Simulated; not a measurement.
# One crystal, many levels of theory: MoSi2N4/MoSi2N4 (MoSi2N4 type multilayer), part 2 of 2

Wanted: a ladder of band gaps for MoSi2N4/MoSi2N4 (MoSi2N4 type multilayer), from density functionals to G0W0.

Density functionals, hybrids and G0W0, plane waves, PAW. Known limits of the many-body steps: finite bands, screening cutoff and k mesh; no spin-orbit coupling in G0W0; screening cutoff under 40 eV in some runs.

So far. Step 3 (PBEsol+SOC on the 9×9×1 mesh): Over mesh and listed points the gap is 1.674 eV, from k = Γ to k = (0.333, 0.333, 0.000). The least direct gap found is 2.076 eV, at k = (0.333, 0.333, 0.000). PBEsol+SOC against PBEsol: 1.674 − 1.677 = −0.003 eV, with the same mesh, set of files (read in its fully relativistic form for the spin-orbit run) and cutoff, and both edges at the same k points.

### Step 5. G0W0@PBEsol, 9×9×1 mesh, 481 empty bands, screening to 65 eV, PAW set soft_1 files

G0W0 replaces the xc potential by a self-energy built once from the orbitals of the start. Levels are corrected in the window of bands that the input names, at points of the mesh.

This step: G0W0 on PBEsol, plane waves, PAW; PAW set soft_1.

Input file input.yaml:

```yaml
crystal:
  lattice:
    - [2.8792076796, 0.0, 0.0]
    - [-1.4396038398, 2.4934669933, 0.0]
    - [0.0, 0.0, 56.4]
  atoms:
    - { symbol: Mo, position: [0.0, 0.0, 0.4147479576] }
    - { symbol: "N", position: [0.3333333333, 0.6666666667, 0.4366006737] }
    - { symbol: "N", position: [0.3333333333, 0.6666666667, 0.3928771717] }
    - { symbol: Si, position: [0.3333333333, 0.6666666667, 0.4673375125] }
    - { symbol: Si, position: [0.3333333333, 0.6666666667, 0.362112099] }
    - { symbol: "N", position: [0.6666666667, 0.3333333333, 0.476213252] }
    - { symbol: "N", position: [0.6666666667, 0.3333333333, 0.353048852] }
    - { symbol: Mo, position: [0.0, 0.0, 0.5852520424] }
    - { symbol: "N", position: [0.6666666667, 0.3333333333, 0.6071228283] }
    - { symbol: "N", position: [0.6666666667, 0.3333333333, 0.5633993263] }
    - { symbol: Si, position: [0.6666666667, 0.3333333333, 0.637887901] }
    - { symbol: Si, position: [0.6666666667, 0.3333333333, 0.5326624875] }
    - { symbol: "N", position: [0.3333333333, 0.6666666667, 0.646951148] }
    - { symbol: "N", position: [0.3333333333, 0.6666666667, 0.523786748] }
  periodic: [true, true, false]
kpoints:
  mp_grid: { grid: [9, 9, 1] }
hamiltonian:
  xc: pbesol
  pseudopotentials: { kind: paw, paw: { folder: soft_1 }, xc_functional: pbe }
scf:
  occupations: { method: fixed }
  convergence: { dr2_threshold: 1.0e-10 }
gw:
  n_empty_bands: 481
  ecut_chi: 65.0
  qp_bands: [v4, c4]
  qp_kpoints: band_edges
  screening: { model: contour_deformation }
```

On the command line:

```sh
$ dft run input.yaml --threads 2 --pin off --max-ram 92160MiB --backend cuda --events-out ev --progress --plain --runs-dir out --devices 1 --max-vram 13GiB
```

Numbers of over 12 decimals in the logs are rounded to 6 here.

What it wrote:

```text
GPUs: using 1 of 1 available (devices: 1).
[...]
GPU FFT provider: cuFFT
GPU libraries: cuBLAS 13.8.2, cuFFT 12.4.0, cuSOLVER 12.3.4
Crystal: 14 atoms, lattice volume = 404.907 Å³
Basis set: ecut = 420 eV, 7917 PW (Γ)
Bands: 56, of which v1, the nominal top of the filled ones, is band 42 counted from 1 (41 counted from 0)
Symmetry: 12 space group operations
[...]
k-points: 12 of 81
[...]
0    46     -2.5550   -15.1881    -3.9081   -20.2096  0.7563    -1.4153    -1.4415  root
[...]
11    43     -3.6434   -17.2534    -3.2664   -21.5714  0.7613    -2.5742    -2.5918  root
    11    44     -3.6434   -17.2534    -3.2664   -21.5714  0.7613    -2.5742    -2.5918  root
    11    45     -1.2085   -15.9968    -5.1697   -22.2772  0.7349    -0.0542    -0.0978  root
    11    46     -1.2085   -15.9968    -5.1697   -22.2772  0.7349    -0.0542    -0.0978  root
[key lines of the parts left out:]
SCF converged after 16 iterations
Free energy (F): -15323.845399 eV
Fermi energy:    -5.320020 eV
```

Wall time 2 min (1 × NVIDIA H100 80GB HBM3 (shared by 6 runs) with 2 threads of AMD EPYC 7R13 (Zen 3), shared host); peak memory 2.6 GiB; 3.4 min of CPU time.

Numbers from this step:

| Quantity | Value |
| --- | --- |
| bands summed | 523 |
| plane waves in the screening matrix | 429 |
| G0W0 gap over the corrected points | 2.466 eV |
| k of the valence top | 0, 0, 0 |
| k of the conduction bottom | 0.3333, 0.3333, 0 |
| starting gap on the mesh | 1.677 eV |
| Z at the valence top | 0.7656 |
| Z at the conduction bottom | 0.7613 |
| least direct G0W0 gap over the corrected points | 2.874 eV |

Over 8 of 12 irreducible mesh points the G0W0 gap is 2.466 eV, from k = Γ to k = (0.333, 0.333, 0.000). The PBEsol gap of this run on the mesh is 1.677 eV. The two states that bound the G0W0 gap lie that far apart at the start, so the correction of the gap is 2.466 − 1.677 = +0.789 eV.

### Step 6. Gap and time by level

Each gap is the least one over the points named; times are wall times on shared hosts, not benchmarks. A G0W0 time includes the run's own self-consistent start. Runs with listed points see these and the mesh alone, so an edge that moves elsewhere is missed. Rows marked * are further runs, not shown as steps, whose inputs differ from the G0W0 step on the same start in the columns given; solver thresholds can differ too.

| level | mesh | files, cutoff | bands summed, screening | points | gap (eV) | valence top | conduction bottom | least direct gap (eV) | time |
| --- | --- | --- | --- | --- | --- | --- | --- | --- | --- |
| PBEsol | 9×9×1 | soft_1 PAW, 420 eV | - | mesh and path | 1.677 | Γ | (0.333, 0.333, 0.000) | 2.143 | 11 s |
| PBEsol+SOC | 9×9×1 | soft_1 PAW, 420 eV | - | mesh and listed points | 1.674 | Γ | (0.333, 0.333, 0.000) | 2.076 | 14 s |
| HSE06 | 9×9×1 | soft_1 PAW, 420 eV | - | mesh and listed points | 2.247 | Γ | (0.333, 0.333, 0.000) | 2.632 | 81 s |
| G0W0@PBEsol* | 9×9×1 | soft_1 PAW, 420 eV | 240, 36 eV | 8 of 12 irreducible mesh points | 2.529 | Γ | (0.333, 0.333, 0.000) | 2.906 | 51 s |
| G0W0@PBEsol | 9×9×1 | soft_1 PAW, 420 eV | 523, 65 eV | 8 of 12 irreducible mesh points | 2.466 | Γ | (0.333, 0.333, 0.000) | 2.874 | 2 min |

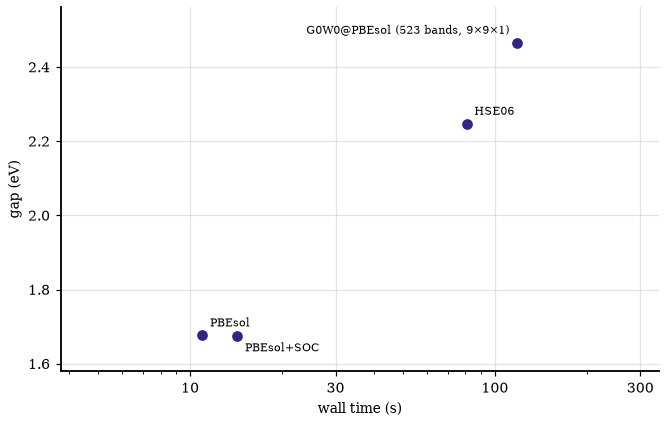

Gap against wall time for the runs shown as steps.

### Step 7. Outcome

```
PBEsol, over mesh and path                                           : 1.677 eV
PBEsol+SOC, over mesh and listed points                              : 1.674 eV
HSE06, over mesh and listed points                                   : 2.247 eV
G0W0@PBEsol (523 bands, 9×9×1), over 8 of 12 irreducible mesh points : 2.466 eV
known limits                                                         : finite bands, screening cutoff and k mesh; no spin-orbit coupling in G0W0; screening cutoff under 40 eV in some runs
```

The rows run from 1.674 eV (PBEsol+SOC) to 2.529 eV (G0W0@PBEsol (240 bands, 9×9×1)). They differ in bands and screening cutoff of G0W0 and the points over which the gap was sought as well as in level, so only pairs that share these are like for like. PBEsol+SOC against PBEsol: 1.674 − 1.677 = −0.003 eV, with the same mesh, set of files (read in its fully relativistic form for the spin-orbit run) and cutoff, and both edges at the same k points. The spin-orbit run sees mesh and listed points alone, so its gap is an upper bound: the coupling can move an edge off these points, and the change over the zone, its sign included where it is small, is not known. HSE06 against PBEsol: 2.247 − 1.677 = +0.570 eV, with the same mesh, files and cutoff, and both edges at the same k points. G0W0@PBEsol (523 bands, 9×9×1) moves the gap of its own start on the mesh by 2.466 − 1.677 = +0.789 eV, between the same two levels. Both edges that PBEsol shows over mesh and path lie at k points where levels were corrected. Levels at other points were not corrected, so a lower G0W0 gap elsewhere in the zone is not ruled out. What spin-orbit coupling does to the G0W0 levels was not computed, so no sum with the G0W0 gap is formed. For G0W0@PBEsol: from 240 bands and 36 eV to 523 bands and 65 eV the gap moves by 2.466 − 2.529 = −0.063 eV; bands and screening cutoff rise together, so their parts are not told apart. Two runs can't test a law of convergence, so the limit is not known. The G0W0 runs are scalar-relativistic. No pair of G0W0 runs that differ in the mesh alone is shown (9×9×1 is a supercell whose nearest images lie 26 Å apart), so the error from the mesh is not known here. G0W0 is shown with one set of atomic data (soft_1 PAW), so the error from the files is not known here. A screening cutoff under 40 eV is crude: G0W0@PBEsol with 240 bands at 36 eV.

[Paths, hosts, dates, memory and timing lines, banners, echoed tables and standing remarks are left out of the program output.]

[Logs are printed without paths, hosts, clocks, repeated set-up lines and the standing remarks that a program may print on its own settings, such as how far it seeks lower states.]

[Runs of the session that timed out or met a known fault of the program may be left out.]

[Cells called generated may have been cut or substituted from an entry of the Crystallography Open Database or the Materials Project.]

[Hosts, paths, dates, database ids (printed as entryN), source tags and the programs' standing remarks are cut or masked in the printed files.]
